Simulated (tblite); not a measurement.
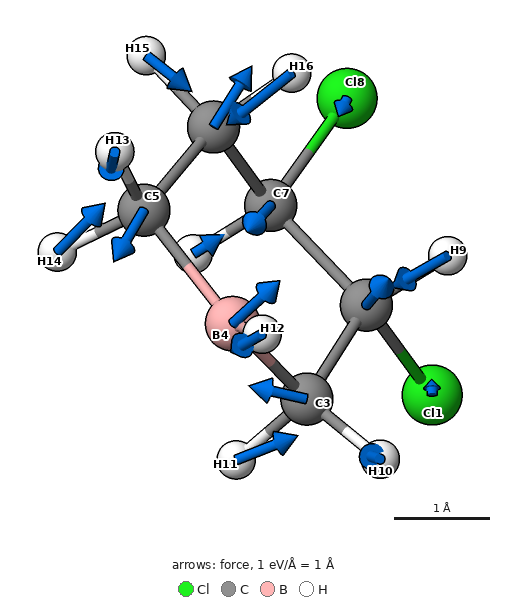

Starting geometry of C$_{5}$H$_{9}$BCl$_{2}$ with the computed forces as blue arrows. The picture is a ball-and-stick view, seen from a free direction.

All numbers below come from tblite 0.8.0, GFN2-xTB geometry optimisation, gas phase. 

Question: Is this structure relaxed? If not, where do the atoms go?

Answer: It isn't relaxed: the largest force vector, on an H atom, is 1.04 eV/Å. The final displacements have little in common with the starting forces (cosine between the two patterns 0.20). The atom that moves furthest after the best rigid fit is an H atom (0.91 Å). By element the largest moves are H 0.91 Å, Cl 0.25 Å, C 0.16 Å, B 0.14 Å. Among the contacts that change: C–H 1.128 → 1.092 Å, C–C 1.551 → 1.524 Å, B–H 1.195 → 1.170 Å, B–C 1.588 → 1.572 Å. Among the angles between lasting bonds that change: C–C–B 110.1° → 115.8°, H–C–H 109.7° → 104.8°, B–C–C 110.1° → 114.7°. Among other motions, torsion angles change about B–C by about 35°, B–C by about 35°. Over 65 geometry steps the energy falls by 0.282 eV.

Time and hardware: the GFN2-xTB geometry optimisation behind this (17 atoms in its input) took 0.86 s of wall time on one thread of Arm Neoverse N1, with a peak memory of 0.18 GiB. The host was shared, so the time is rough.
